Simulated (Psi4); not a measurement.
**UTPSSh/aug-cc-pVDZ run of CH2BCl2 (SMILES [CH2]B(Cl)Cl)**

Aim: the vertical ionisation energy of CH2BCl2 at UTPSSh/aug-cc-pVDZ, from 2 runs. 

The calculation is run with Psi4 1.11.

2 further runs of the same task are left out: 2 set aside as unsound or not needed.

## (1) Starting point

The species is CH2BCl2 (6 atoms), meant as a doublet with charge 0. As SMILES, `[CH2]B(Cl)Cl`. The coordinates come from a GFN2-xTB relaxation.

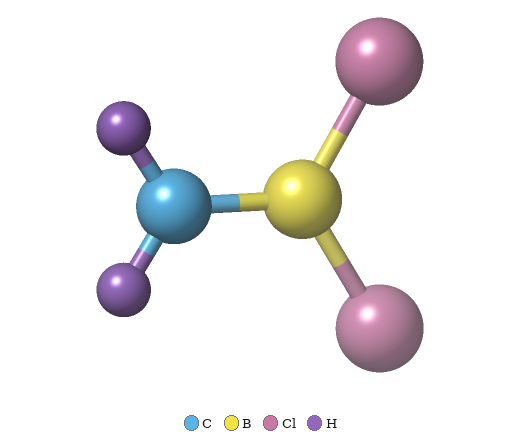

The structure, seen from a chosen angle (carbon blue, boron yellow, chlorine pink, hydrogen purple).

## (2) A single-point energy at UTPSSh/aug-cc-pVDZ

ch2bcl2.json reads:

```json
{
  "schema_name": "qcschema_input",
  "schema_version": 1,
  "molecule": {
    "schema_name": "qcschema_molecule",
    "schema_version": 2,
    "symbols": ["C", "B", "Cl", "Cl", "H", "H"],
    "geometry": [-0.17674608, 1.59494775, -0.09690516, 0.13229973, -1.20558858, 0.07532448, 2.08453799, -2.56056, 2.35208542, -1.45078054, -3.2139895, -1.99710036, 0.77422079, 2.89046839, 1.151618, -1.36355078, 2.49472194, -1.48500348],
    "molecular_charge": 0,
    "molecular_multiplicity": 2,
    "fix_symmetry": "c1",
    "fix_com": true,
    "fix_orientation": true
  },
  "driver": "energy",
  "model": {
    "method": "tpssh",
    "basis": "aug-cc-pVDZ"
  },
  "keywords": {
    "reference": "uks",
    "puream": true,
    "e_convergence": 1e-09,
    "d_convergence": 1e-08,
    "scf_type": "pk",
    "dft_radial_points": 99,
    "dft_spherical_points": 590,
    "maxiter": 200,
    "scf_properties": ["MAYER_INDICES", "MULLIKEN_CHARGES", "DIPOLE"]
  }
}
```

On the command line:

```bash
psi4 --qcschema ch2bcl2.json -n 1 --memory 1600MB
```

stdout:

```text
[...]
  Running in c1 symmetry.
[...]
  Nuclear repulsion =  170.956222992899512
[...]
  Multiplicity = 2
[...]
  Nalpha       = 24
  Nbeta        = 23
[...]
    Number of basis functions: 118
[...]
   @UKS iter   1:  -983.89301617121362    3.92429e-01   8.65927e-03 DIIS/ADIIS
[...]
   @UKS iter  15:  -984.65413930501256   -1.93268e-12   6.29032e-09 DIIS
[...]
   @S^2 Observed:                7.536869502E-01
[...]
    Orbital Energies [Eh]
    ---------------------
    Alpha Occupied:
       1A   -101.397742     2A   -101.397646     3A    -10.161821
       4A     -9.389731     5A     -9.389632     6A     -7.135344
       7A     -7.135243     8A     -7.130953     9A     -7.130856
      10A     -7.128080    11A     -7.127980    12A     -6.786332
      13A     -0.849096    14A     -0.811031    15A     -0.707140
      16A     -0.496706    17A     -0.452432    18A     -0.419653
      19A     -0.388892    20A     -0.376953    21A     -0.322889
      22A     -0.318963    23A     -0.301821    24A     -0.266683
    Alpha Virtual:
      25A     -0.027585    26A     -0.009665    27A      0.017878
[...]
  @UKS Final Energy:  -984.65413930501256
   => Energetics <=
    Nuclear Repulsion Energy =            170.9562229928995123
    One-Electron Energy =               -1696.4355154972090531
    Two-Electron Energy =                 601.1511947017428383
    DFT Exchange-Correlation Energy =     -60.3260415024457970
    Empirical Dispersion Energy =           0.0000000000000000
    VV10 Nonlocal Energy =                  0.0000000000000000
    Total Energy =                       -984.6541393050125635
[...]
 Multipole Moments:
 ------------------------------------------------------------------------------------
     Multipole            Electronic (a.u.)      Nuclear  (a.u.)        Total (a.u.)
 ------------------------------------------------------------------------------------
 L = 1.  Multiply by 2.5417464519 to convert [e a0] to [Debye]
 Dipole X            :         -9.8634763            9.7855688           -0.0779075
 Dipole Y            :         89.9597975          -89.2404076            0.7193899
 Dipole Z            :         -5.5403581            5.4965520           -0.0438061
 Magnitude           :                                                    0.7249210
[...]
  Mulliken Charges: (a.u.)
   Center  Symbol    Alpha    Beta     Spin     Total
       1     C     3.15522  2.20399  0.95123  0.64079
       2     B     2.22940  2.18848  0.04092  0.58212
       3    CL     8.64746  8.59780  0.04966 -0.24525
       4    CL     8.64765  8.59790  0.04974 -0.24555
       5     H     0.66056  0.70633 -0.04577 -0.36689
       6     H     0.65972  0.70550 -0.04578 -0.36522
   Total alpha = 24.00000, Total beta = 23.00000, Total charge = -0.00000
  Mayer Bond Indices:
[...]
```

The result, in JSON:

```text
{
 "driver": "energy",
 "model": {
  "method": "tpssh",
  "basis": "aug-cc-pVDZ"
 },
 "success": true,
 "return_result": -984.6541393050126,
 "properties": {
  "calcinfo_nbasis": 118,
  "calcinfo_nmo": 118,
  "calcinfo_nalpha": 24,
  "calcinfo_nbeta": 23,
  "calcinfo_natom": 6,
  "nuclear_repulsion_energy": 170.9562229928995,
  "return_energy": -984.6541393050126,
  "scf_one_electron_energy": -1696.435515497209,
  "scf_two_electron_energy": 601.1511947017428,
  "scf_xc_energy": -60.3260415024458,
  "scf_dipole_moment": [-0.0779074757441478, 0.7193899452107928, -0.04380611880760732],
  "scf_total_energy": -984.6541393050126,
  "scf_iterations": 15
 }
}
```

Run time: 2.2 min. Hardware: 1 thread of Intel Xeon Platinum 8375C at 2.90GHz (Ice Lake), shared host; peak memory 0.79 GiB.

## (3) The singlet cation

input.in reads:

```
memory 1600 mb

molecule {
  1 1
  C     -0.093530     0.844010    -0.051280
  B      0.070010    -0.637970     0.039860
  Cl     1.103090    -1.354990     1.244670
  Cl    -0.767720    -1.700770    -1.056820
  H      0.409700     1.529570     0.609410
  H     -0.721560     1.320150    -0.785830
  symmetry c1
}

set globals {
  basis                aug-cc-pVDZ
  reference            rks
  puream               true
  e_convergence        1e-09
  d_convergence        1e-08
  scf_type             pk
  dft_radial_points    99
  dft_spherical_points 590
}

result, w = energy("tpssh", return_wfn=True)
oeprop(w, "WIBERG_LOWDIN_INDICES", "MULLIKEN_CHARGES", "DIPOLE")
```

On the command line:

```bash
psi4 input.in input.out -n 1
```

input.out:

```text
[...]
  Running in c1 symmetry.
[...]
  Nuclear repulsion =  170.956222912649821
[...]
  Multiplicity = 1
[...]
  Nalpha       = 23
  Nbeta        = 23
[...]
    Number of basis functions: 118
[...]
   @RKS iter   1:  -983.33632360450372    9.49121e-01   8.95434e-03 DIIS/ADIIS
[...]
   @RKS iter  13:  -984.28467082239592   -9.97034e-11   2.55532e-09 DIIS
[...]
    Orbital Energies [Eh]
    ---------------------
    Doubly Occupied:
       1A   -101.624498     2A   -101.624486     3A    -10.493104
       4A     -9.614368     5A     -9.614352     6A     -7.359688
       7A     -7.359669     8A     -7.357188     9A     -7.357179
      10A     -7.351558    11A     -7.351541    12A     -7.020893
      13A     -1.067749    14A     -1.026265    15A     -0.974515
      16A     -0.739866    17A     -0.716368    18A     -0.656435
      19A     -0.613864    20A     -0.588762    21A     -0.535300
      22A     -0.529625    23A     -0.510480
[...]
  @RKS Final Energy:  -984.28467082239592
   => Energetics <=
    Nuclear Repulsion Energy =            170.9562229126498210
    One-Electron Energy =               -1685.4094052503642160
    Two-Electron Energy =                 590.1861134142035326
    DFT Exchange-Correlation Energy =     -60.0176018988849620
    Empirical Dispersion Energy =           0.0000000000000000
    VV10 Nonlocal Energy =                  0.0000000000000000
    Total Energy =                       -984.2846708223959240
[...]
 Multipole Moments:
 ------------------------------------------------------------------------------------
     Multipole            Electronic (a.u.)      Nuclear  (a.u.)        Total (a.u.)
 ------------------------------------------------------------------------------------
 L = 1.  Multiply by 2.5417464519 to convert [e a0] to [Debye]
 Dipole X            :          0.3076571           -0.5601819           -0.2525247
 Dipole Y            :         -2.8127985            5.1110132            2.2982147
 Dipole Z            :          0.1750038           -0.3158401           -0.1408363
 Magnitude           :                                                    2.3163321
[...]
  Mulliken Charges: (a.u.)
   Center  Symbol    Alpha    Beta     Spin     Total
       1     C     2.59809  2.59809  0.00000  0.80381
       2     B     2.14522  2.14522  0.00000  0.70955
       3    CL     8.51631  8.51631  0.00000 -0.03262
       4    CL     8.51637  8.51637  0.00000 -0.03275
       5     H     0.61242  0.61242  0.00000 -0.22484
       6     H     0.61158  0.61158  0.00000 -0.22316
   Total alpha = 23.00000, Total beta = 23.00000, Total charge =  1.00000
  Wiberg Bond Indices using Orthogonal Lowdin Orbitals:
[...]
```

Run time: 83 s. Hardware: 1 thread of Intel Xeon Platinum 8375C at 2.90GHz (Ice Lake), shared host; peak memory 0.8 GiB.

## (4) Summary of results

At UTPSSh/aug-cc-pVDZ:

```
                                           quantity          value
                      doublet CH2BCl2: total energy  -984.65414 Eh
                     doublet CH2BCl2: dipole moment         1.84 D
doublet CH2BCl2: HOMO energy (highest over α and β)       -7.26 eV
 doublet CH2BCl2: LUMO energy (lowest over α and β)       -4.32 eV
                              doublet CH2BCl2: ⟨S²⟩          0.754
                       singlet cation: total energy  -984.28467 Eh
                        singlet cation: HOMO energy      -13.89 eV
                        singlet cation: LUMO energy      -12.65 eV
                      singlet cation: HOMO–LUMO gap        1.25 eV
 vertical ionisation energy (to the singlet cation)      10.054 eV
```

**Reading.** Removing an electron at fixed nuclei costs 10.05 eV (970 kJ/mol). Only the singlet of the ionised species was computed; a triplet could lie lower. Mulliken charges (doublet CH2BCl2) run from -0.37 on H5 to +0.64 on C1; in a basis this large or diffuse they mean little. Mulliken charges (singlet cation) run from -0.22 on H5 to +0.80 on C1; in a basis this large or diffuse they mean little.
